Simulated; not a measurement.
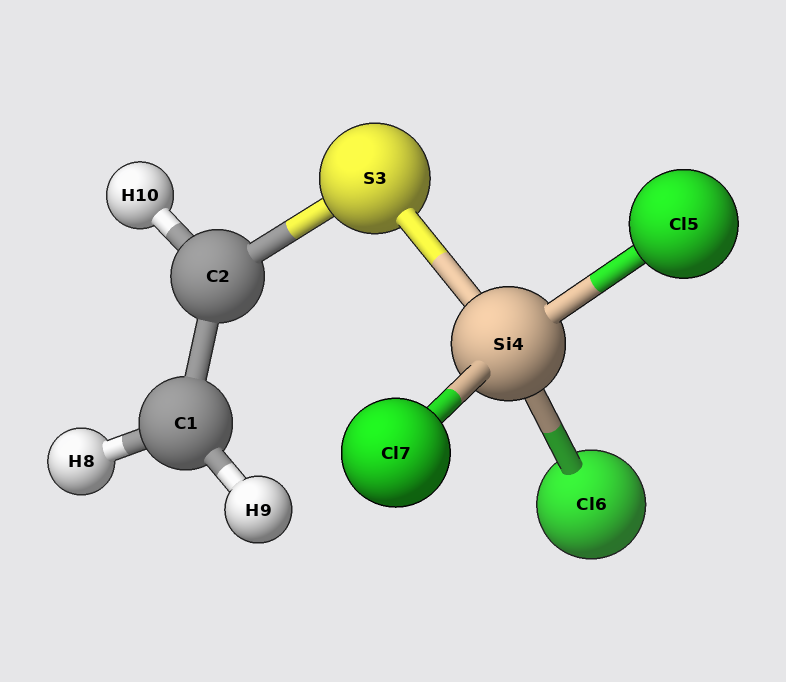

The atoms are numbered. The computed structure is the end point of a PBE0-D4/def2-TZVP optimisation. No frequency run is at hand to confirm it as a minimum.

What is the geometry at C1?

Answer. C1 has 3 neighbours (C2 at 1.32, H8 at 1.08, H9 at 1.08 Å); the arrangement is trigonal planar.

Describe the coordination of atom 3.

Answer. S3 has 2 neighbours (C2 at 1.76, Si4 at 2.11 Å); the arrangement is bent.

What is the geometry at C2?

Answer. C2 has 3 neighbours (C1 at 1.32, S3 at 1.76, H10 at 1.09 Å); the arrangement is trigonal planar.

Describe the coordination of atom 4.

Answer. Si4 has 4 neighbours (S3 at 2.11, Cl5 at 2.03, Cl6 at 2.03, Cl7 at 2.03 Å); the arrangement is tetrahedral.

What is the dihedral angle C1–C2–S3–Si4?

Answer. 4° in size, that is syn (eclipsed).

Timing: the PBE0-D4/def2-TZVP relaxation behind this (10 atoms in its input) took 39 s of wall time on one NVIDIA H100 GPU, with 2 threads of AMD EPYC 7R13. The host and GPU were shared, so the time is rough. The program was a development build.
